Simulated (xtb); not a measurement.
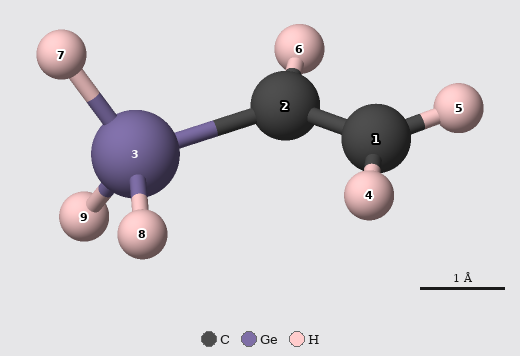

The input geometry (ball-and-stick view, seen at a tilt; atoms are numbered from 1 in the order of the input). Sticks mark near contacts.

## C2H6Ge: calculation of the molecule and its ions

- system: C2H6Ge, SMILES C=[CH][GeH3]
- method: GFN2-xTB, GBSA solvent chcl3 (xtb 6.7.1)

**The program's output**
```
* xtb version 6.7.1
   ID    Z sym.   atoms
    1    6 C      1, 2
    2   32 Ge     3
    3    1 H      4-9

           -------------------------------------------------
          |                Calculation Setup                |
           -------------------------------------------------

          program call               : xtb start.xyz --gfn2 --json --cma --gbsa chcl3 reference --vipea
          coordinate file            : start.xyz
          omp threads                :                     1

           -------------------------------------------------
          |                 G F N 2 - x T B                 |
           -------------------------------------------------

      * Hamiltonian:
        H0-scaling (s, p, d)           1.850000    2.230000    2.230000
        zeta-weighting                 0.500000
      * Dispersion:
        s8                             2.700000
        a1                             0.520000
        a2                             5.000000
        s9                             5.000000
      * Repulsion:
        kExp                           1.500000    1.000000
        rExp                           1.000000
      * Coulomb:
        alpha                          2.000000
        third order                    shell-resolved
        anisotropic                    true
        a3                             3.000000
        a5                             4.000000
        cn-shift                       1.200000
        cn-exp                         4.000000
        max-rad                        5.000000

      * Solvation model:               GBSA
        Solvent                        chcl3
        Parameter file                 internal GFN2-xTB/GBSA
        Dielectric constant                4.8100E+00
        Reference state                gsolv=reference [X=1]
        Free energy shift                  2.7244E-03 Eh       1.7096E+00 kcal/mol
        Temperature                        2.9815E+02 K
        Density                            1.4900E+00 kg/L
        Solvent mass                       1.1938E+02 g/mol
        Interaction kernel             Still
        Born radius scaling (c1)           1.3539E+00
        Born radii integrator          GBOBC
        Born offset                        1.4626E-02 a0       2.7639E-02 AA
        H-bond correction              false
        Ion screening                  false
        Surface tension                    1.0000E-05 Eh       1.5569E+01 dyn/cm
        Grid points                               230 per atom

          ...................................................
          :                      SETUP                      :
          :.................................................:
          :  # basis functions                  24          :
          :  # atomic orbitals                  23          :
          :  # shells                           13          :
          :  # electrons                        18          :
          :  max. iterations                   250          :
          :  Hamiltonian                  GFN2-xTB          :
          :  restarted?                      false          :
          :  GBSA solvation                   true          :
          :  PC potential                    false          :
          :  electronic temp.          300.0000000     K    :
          :  accuracy                    1.0000000          :
          :  -> integral cutoff          0.2500000E+02      :
          :  -> integral neglect         0.1000000E-07      :
          :  -> SCF convergence          0.1000000E-05 Eh   :
          :  -> wf. convergence          0.1000000E-03 e    :
          :  Broyden damping             0.4000000          :
          :  net charge                          0          :
          :  unpaired electrons                  0          :
          ...................................................

 iter      E             dE          RMSdq      gap      omega  full diag
   1     -9.2754391 -0.927544E+01  0.542E+00    4.68       0.0  T
   2     -9.3031530 -0.277139E-01  0.520E+00    4.69       1.0  T
   3     -9.3293946 -0.262415E-01  0.259E+00    4.77       1.0  T
   4     -9.3226359  0.675867E-02  0.184E+00    4.67       1.0  T
   5     -9.3296728 -0.703688E-02  0.143E-01    4.73       1.0  T
   6     -9.3296837 -0.109456E-04  0.115E-01    4.74       1.0  T
   7     -9.3297100 -0.263254E-04  0.336E-02    4.74       1.0  T
   8     -9.3297141 -0.402545E-05  0.397E-03    4.74       8.4  T
   9     -9.3297141 -0.547587E-08  0.122E-03    4.74      27.3  T
  10     -9.3297141 -0.582574E-09  0.674E-04    4.74      49.5  T
  11     -9.3297141 -0.257103E-09  0.144E-04    4.74     232.0  T

   *** convergence criteria satisfied after 11 iterations ***

         #    Occupation            Energy/Eh            Energy/eV
      -------------------------------------------------------------
         1        2.0000           -0.6260866             -17.0367
       ...           ...                  ...                  ...
         3        2.0000           -0.5446493             -14.8207
         4        2.0000           -0.4999578             -13.6045
         5        2.0000           -0.4656154             -12.6700
         6        2.0000           -0.4423025             -12.0357
         7        2.0000           -0.4326067             -11.7718
         8        2.0000           -0.4138492             -11.2614
         9        2.0000           -0.4123988             -11.2219 (HOMO)
        10                         -0.2383195              -6.4850 (LUMO)
        11                         -0.1259779              -3.4280
        12                         -0.1026220              -2.7925
        13                         -0.0991552              -2.6981
        14                         -0.0170927              -0.4651
       ...                                ...                  ...
        23                          0.9754541              26.5435
      -------------------------------------------------------------
                  HL-Gap            0.1740793 Eh            4.7369 eV
             Fermi-level           -0.3253591 Eh           -8.8535 eV

 SCC (total)                   0 d,  0 h,  0 min,  0.005 sec
 SCC setup                      ...        0 min,  0.000 sec (  6.347%)
 Dispersion                     ...        0 min,  0.000 sec (  1.101%)
 classical contributions        ...        0 min,  0.000 sec (  0.410%)
 integral evaluation            ...        0 min,  0.001 sec ( 11.905%)
 iterations                     ...        0 min,  0.003 sec ( 50.924%)
 molecular gradient             ...        0 min,  0.001 sec ( 26.304%)
 printout                       ...        0 min,  0.000 sec (  2.693%)

         :::::::::::::::::::::::::::::::::::::::::::::::::::::
         ::                     SUMMARY                     ::
         :::::::::::::::::::::::::::::::::::::::::::::::::::::
         :: total energy              -9.209794680315 Eh    ::
         :: total w/o Gsasa/hb        -9.202703688542 Eh    ::
         :: gradient norm              0.068481587612 Eh/a0 ::
         :: HOMO-LUMO gap              4.736938967777 eV    ::
         ::.................................................::
         :: SCC energy                -9.329712128031 Eh    ::
         :: -> isotropic ES           -0.000911177771 Eh    ::
         :: -> anisotropic ES          0.002075286381 Eh    ::
         :: -> anisotropic XC          0.007571057478 Eh    ::
         :: -> dispersion             -0.004074956025 Eh    ::
         :: -> Gsolv                  -0.007236461580 Eh    ::
         ::    -> Gelec               -0.000145469806 Eh    ::
         ::    -> Gsasa               -0.009815415306 Eh    ::
         ::    -> Ghb                  0.000000000000 Eh    ::
         ::    -> Gshift               0.002724423532 Eh    ::
         :: repulsion energy           0.119917447715 Eh    ::
         :: add. restraining           0.000000000000 Eh    ::
         :: total charge               0.000000000000 e     ::
         :::::::::::::::::::::::::::::::::::::::::::::::::::::

           -------------------------------------------------
          |        vertical delta SCC IP calculation        |
           -------------------------------------------------

 iter      E             dE          RMSdq      gap      omega  full diag
   1     -8.8363912 -0.883639E+01  0.229E+00    4.74       0.0  T
   2     -8.8362962  0.949989E-04  0.271E+00    4.04       1.0  T
   3     -8.8715292 -0.352330E-01  0.161E+00    4.48       1.0  T
   4     -8.8777936 -0.626437E-02  0.123E+00    4.45       1.0  T
   5     -8.8772466  0.547050E-03  0.107E+00    4.46       1.0  T
   6     -8.8768116  0.434930E-03  0.727E-01    4.51       1.0  T
   7     -8.8777694 -0.957762E-03  0.934E-01    4.46       1.0  T
   8     -8.8777633  0.608408E-05  0.955E-01    4.46       1.0  T
   9     -8.8780384 -0.275128E-03  0.762E-01    4.47       1.0  T
  10     -8.8782282 -0.189803E-03  0.274E-01    4.47       1.0  T
  11     -8.8782198  0.838864E-05  0.284E-01    4.47       1.0  T
  12     -8.8782350 -0.151430E-04  0.157E-01    4.47       1.0  T
  13     -8.8782432 -0.819030E-05  0.950E-03    4.47       3.5  T
  14     -8.8782432 -0.585976E-07  0.957E-03    4.48       3.5  T
  15     -8.8782433 -0.185237E-07  0.160E-03    4.48      20.8  T
  16     -8.8782433 -0.431497E-09  0.134E-03    4.48      24.8  T
  17     -8.8782433 -0.448791E-09  0.490E-04    4.48      68.0  T
  18     -8.8782433 -0.525251E-10  0.273E-05    4.48    1222.8  T
     SCC iter.                  ...        0 min,  0.003 sec
     gradient                   ...        0 min,  0.001 sec
------------------------------------------------------------------------
empirical IP shift (eV):    4.8455
delta SCC IP (eV):    7.4396
------------------------------------------------------------------------
           -------------------------------------------------
          |        vertical delta SCC EA calculation        |
           -------------------------------------------------

 iter      E             dE          RMSdq      gap      omega  full diag
   1     -9.3839225 -0.938392E+01  0.500E+00    3.27       0.0  T
   2     -9.5050182 -0.121096E+00  0.471E+00    1.92       1.0  T
   3     -9.5064177 -0.139952E-02  0.352E+00    1.85       1.0  T
   4     -9.5062063  0.211339E-03  0.782E-01    1.70       1.0  T
   5     -9.5066278 -0.421457E-03  0.790E-01    1.82       1.0  T
   6     -9.5061791  0.448667E-03  0.351E-01    1.62       1.0  T
   7     -9.5072705 -0.109140E-02  0.650E-02    1.76       1.0  T
   8     -9.5072795 -0.892863E-05  0.242E-02    1.76       1.4  T
   9     -9.5072796 -0.135224E-06  0.163E-02    1.76       2.0  T
  10     -9.5072798 -0.255924E-06  0.171E-03    1.75      19.5  T
  11     -9.5072798 -0.192513E-09  0.834E-04    1.75      40.0  T
  12     -9.5072798 -0.333044E-09  0.356E-04    1.75      93.7  T
     SCC iter.                  ...        0 min,  0.003 sec
     gradient                   ...        0 min,  0.001 sec
------------------------------------------------------------------------
empirical EA shift (eV):    4.8455
delta SCC EA (eV):   -0.0137
------------------------------------------------------------------------
           -------------------------------------------------
          |                Property Printout                |
           -------------------------------------------------

    * Orbital Energies and Occupations

         #    Occupation            Energy/Eh            Energy/eV
      -------------------------------------------------------------
         1        2.0000           -0.5387678             -14.6606
         2        2.0000           -0.4912218             -13.3668
         3        2.0000           -0.4489852             -12.2175
         4        2.0000           -0.4028104             -10.9610
         5        2.0000           -0.3869445             -10.5293
         6        2.0000           -0.3820934             -10.3973
         7        2.0000           -0.3639586              -9.9038
         8        2.0000           -0.3269201              -8.8959
         9        2.0000           -0.2910015              -7.9186
        10        1.0000           -0.1192360              -3.2446 (HOMO)
        11                         -0.0547733              -1.4905 (LUMO)
        12                         -0.0334838              -0.9111
        13                         -0.0232465              -0.6326
        14                          0.0502898               1.3685
        15                          0.1301910               3.5427
        16                          0.1356635               3.6916
        17                          0.2451393               6.6706
        18                          0.2930080               7.9732
        19                          0.4816852              13.1073
        20                          0.6001391              16.3306
        21                          0.8938511              24.3229
       ...                                ...                  ...
        23                          1.0398494              28.2957
      -------------------------------------------------------------
                  HL-Gap            0.0644627 Eh            1.7541 eV
             Fermi-level           -0.1460617 Eh           -3.9745 eV

     #   Z          covCN         q      C6AA      α(0)
     1   6 C        2.855    -0.210    33.574     9.497
     2   6 C        2.799    -0.200    33.267     9.449
     3  32 Ge       3.690     0.095   170.018    23.414
     4   1 H        0.927    -0.094     5.344     3.615
     5   1 H        0.925    -0.101     5.583     3.695
     6   1 H        0.925    -0.085     5.051     3.514
     7   1 H        0.931    -0.126     6.565     4.006
     8   1 H        0.919    -0.146     7.506     4.285
     9   1 H        0.926    -0.134     6.911     4.111

 Mol. C6AA /au·bohr⁶  :       1550.366113
 Mol. C8AA /au·bohr⁸  :      56851.896028
 Mol. α(0) /au        :         65.586079

Wiberg/Mayer (AO) data.
largest (>0.10) Wiberg bond orders for each atom

 ---------------------------------------------------------------------------
     #   Z sym  total        # sym  WBO       # sym  WBO       # sym  WBO
 ---------------------------------------------------------------------------
     1   6 C    3.521 --     2 C    1.480     4 H    0.975     5 H    0.971
     2   6 C    3.772 --     1 C    1.480     3 Ge   1.179     6 H    0.960
     3  32 Ge   3.803 --     2 C    1.179     8 H    0.852     7 H    0.834
                             9 H    0.830
     4   1 H    0.991 --     1 C    0.975
     5   1 H    0.990 --     1 C    0.971
     6   1 H    0.993 --     2 C    0.960
     7   1 H    0.984 --     3 Ge   0.834
     8   1 H    0.979 --     3 Ge   0.852
     9   1 H    0.982 --     3 Ge   0.830
 ---------------------------------------------------------------------------

Topologies differ in total number of bonds
Writing topology from bond orders to xtbtopo.mol

molecular dipole:
                 x           y           z       tot (Debye)
 q only:        0.704      -0.018      -0.017
   full:        0.764      -0.053      -0.014       1.948
molecular quadrupole (traceless):
                xx          xy          yy          xz          yz          zz
 q only:       -7.427      -0.087       2.396      -0.143      -0.019       5.032
  q+dip:       -6.807      -0.437       3.231      -0.150      -0.037       3.576
   full:       -6.833      -0.240       3.797      -0.171      -0.046       3.037

           -------------------------------------------------
          | TOTAL ENERGY               -9.387360460752 Eh   |
          | GRADIENT NORM               0.114953011758 Eh/α |
          | HOMO-LUMO GAP               1.754119931511 eV   |
           -------------------------------------------------

------------------------------------------------------------------------
------------------------------------------------------------------------
 total:
 *  cpu-time:     0 d,  0 h,  0 min,  0.027 sec
 * ratio c/w:     1.000 speedup
 SCF:
 *  cpu-time:     0 d,  0 h,  0 min,  0.016 sec
 * ratio c/w:     1.000 speedup
```

**Standard error**
```
normal termination of xtb
```

This output came from the following input.

**Input file (start.xyz)**
```
9
C2H6Ge
C     -0.77933     0.81799    -1.11117
C      0.07474     0.74155    -0.05350
Ge     0.55746    -0.91147     0.81410
H     -1.25163    -0.04371    -1.50124
H     -1.00824     1.77054    -1.57002
H      0.50169     1.66862     0.30495
H      2.06215    -1.15278     0.70890
H     -0.21032    -2.05334     0.07755
H      0.15838    -0.89872     2.30507
```

**File .CHRG**
```
0
```

**File .UHF**
```
0
```

Launched with:
```bash
xtb start.xyz --gfn2 --json --cma --gbsa chcl3 reference --vipea > xtb.out
```

**Summary**

| quantity | value |
| --- | --- |
| outcome | converged |
| electrons treated | 18 |
| total energy | −9.209795 hartree |
| dispersion energy | −0.004075 hartree |
| solvation energy | −0.007236 hartree |
| basis functions | 24 |
| hardware | 1 thread of Intel Xeon (Sapphire Rapids), 256 GiB of memory available, shared host |
| peak memory | 0.068 GiB |
